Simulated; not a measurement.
# Structure: 1T-IrS₂ bilayer

1T-IrS₂ bilayer; a = 3.513 Å in the plane. This is the relaxed structure, by PBE with D3(BJ) dispersion.

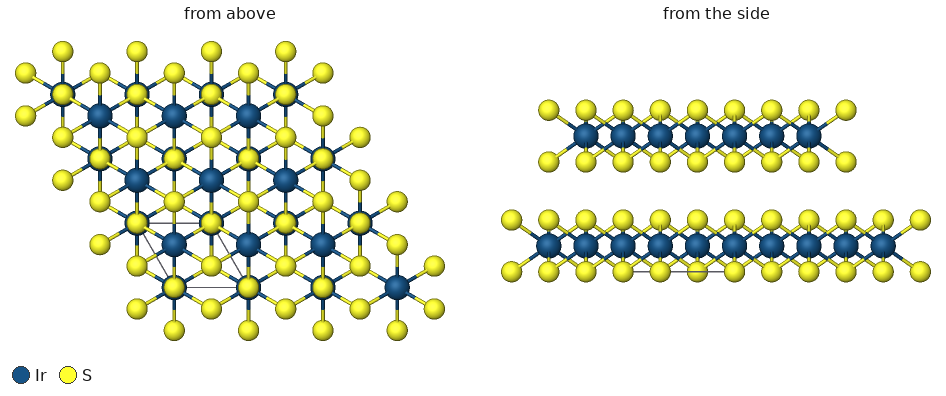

Two layers lie on one another. The gap between them, from the highest nuclei of one to the lowest of the next, measures 2.74 Å, and no bonds cross it. The closest atoms on its two sides are 3.41 Å apart. Around each Ir lie six S, at the corners of a distorted octahedron, 2.37 Å away. Seen from above, the upper and lower neighbours of Ir show at different places, turned by about 60°, which tells the octahedron from a prism.

Run time: 1.9 min on 4 threads of Arm Neoverse N1, shared host (cell relaxation, PBE-D3(BJ), IrS2, 6 atoms, k-mesh 12×12×1, cutoff 420 eV).
